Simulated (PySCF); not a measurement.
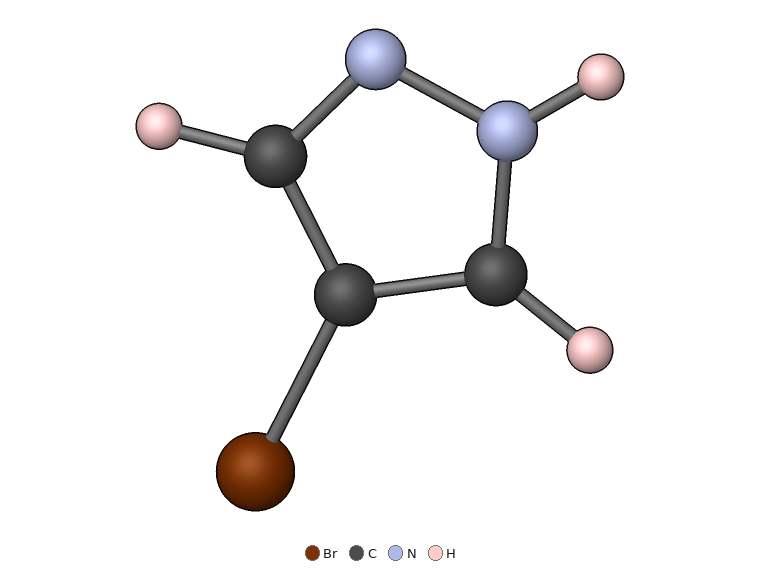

The geometry was computed by an optimisation with GFN2-xTB. No frequency run is at hand to confirm it as a minimum. Properties computed with PBE0/pcSseg-1, gas phase (PySCF 2.14.0).

Q: What is the dipole moment?

A: 2.51 D.

Q: What is the HOMO energy (Kohn–Sham orbital)?

A: −7.03 eV.

Q: What is the HOMO–LUMO gap?

A: 7.16 eV.

The geometry is semi-empirical. Around Br such bond lengths and angles can be off by a tenth of an ångström or more and by several degrees, and values that hang on the shape move with them.

The PBE0/pcSseg-1 NMR shielding run behind this (9 atoms in its input) took 20 s (wall time) on one thread (processor not recorded).
